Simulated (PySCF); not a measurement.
Single-point calculation of C2Cl2O2

System: C2Cl2O2 (oxalyl chloride), SMILES O=C(Cl)C(=O)Cl.
Method: HF/3-21G, RHF (PySCF 2.14.0).

The geometry comes from this level: GFN2-xTB.

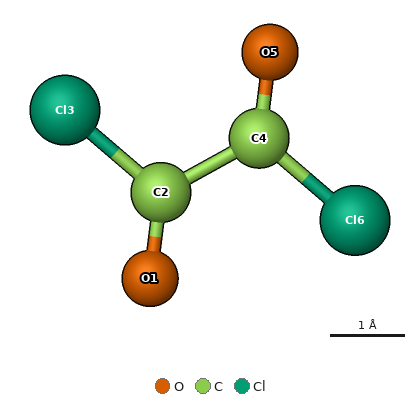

**Figure 1.** The input geometry (ball-and-stick view, seen on its broad side; atoms are numbered from 1 in the order of the input).

**Input (job.py)**
```python
from pyscf import gto, scf

system = gto.M(
    atom=[
    ('O', (-0.670180, 0.059580, -1.613040)),
    ('C', (-0.362030, -0.380690, -0.557540)),
    ('Cl', (-0.684020, -2.010680, -0.068200)),
    ('C', (0.363500, 0.380170, 0.556770)),
    ('O', (0.683120, -0.063730, 1.607450)),
    ('Cl', (0.669620, 2.015350, 0.074560)),
],
    max_memory=1860,
    verbose=3,
    basis='3-21g',
)

mf = scf.RHF(system)
mf.conv_tol = 1e-10
mf.kernel()
if not mf.converged:
    mf = mf.newton().run(mf.mo_coeff, mf.mo_occ)

energy = mf.e_tot
print('E(%s) = %.9f' % ('HF', energy))
```

Machine: 1 thread of AMD EPYC (Zen 3), 189 GiB of memory available, shared host.

Launch command:
```bash
OMP_NUM_THREADS=1 python job.py
```

**Log**
```
converged SCF energy = -1138.73191925956
E(HF) = -1138.731919260
```

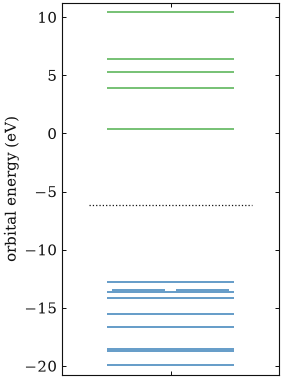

**Figure 2.** Orbital energies near the frontier; the dotted line parts filled from empty levels, and levels within 0.02 eV of each other stand side by side. Highest filled −12.76 eV, lowest empty 0.37 eV, 13.13 eV apart.

**Results in brief**

```tsv
quantity	value
outcome	converged
total energy	−1138.731919 hartree
basis functions	62
HOMO	−12.76 eV
LUMO	0.37 eV
dipole moment	0.01 D
wall time	2.5 s
peak memory	0.11 GiB
```
